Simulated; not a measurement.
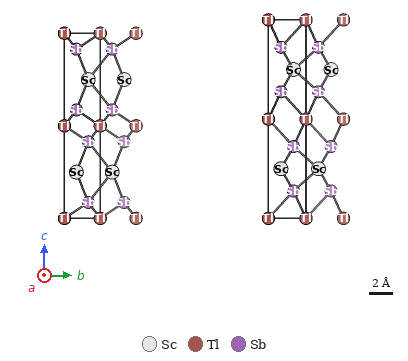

Two geometries of a crystal of ScTlSb$_{2}$ (built on the MAX phase (211)_194 type) (coarse preliminary run), drawn at one scale. One is the start of a relaxation, the other its converged end. Style: ball-and-stick. Shown: the cell of the calculation, repeated 1 × 2 × 1 with one cell outlined, along the a axis.

Level of theory: DFT PBE, scalar-relativistic, plane waves, PAW. (plane-wave cutoff 420 eV; k-point mesh 6 × 6 × 1; occupations gaussian; smearing width 0.1 eV; no spin polarisation; cell and atoms relaxed; force threshold 0.04 eV/Å; at most 70 steps)

**Which of the two is the end point?**

The right one is the relaxed one. Case: MAX phase (211) type (P6_3/mmc, No. 194). The energy falls by 1516 meV per atom in 7 accepted moves (8 points after the start). Largest force component: 8.2 eV/Å at the start, 0.028 eV/Å at the end. The pressure goes from 30.36 to −0.09 GPa. At 1 point the geometry stayed and the basis and grid were re-selected for the new cell (energy shift of 0.8 meV per atom at most each time). The largest moves relative to the cell, 0.92 Å, are those of Sb atoms. Tl and Sc stay in place. The drawn cell changes as follows: a = b 3.693 → 3.872 Å (+4.8 %), c 16.529 → 17.721 Å (+7.2 %); the volume changes by +17.9 %. Among the contacts that change: Sb–Tl 2.563 → 3.314 Å, Sb–Sc 3.449 → 2.989 Å. Among the angles between lasting bonds that change: Sb–Tl–Sb 87.8° → 108.5°, Tl–Sb–Tl 92.2° → 71.5°, Sb–Tl–Sb 92.2° → 71.5°. The space group stays P6_3/mmc (No. 194).

Run time: the PBE cell relaxation behind this (8 atoms in its input) took 46 s of wall time on one thread of Arm Neoverse V2, with a peak memory of 0.52 GiB. Launch command: `dft run input.yaml --threads 1 --pin off --max-ram 2560MiB --backend cpu --events-out ev --progress --plain --runs-dir out`. The host was shared with other jobs. The program was a development build.
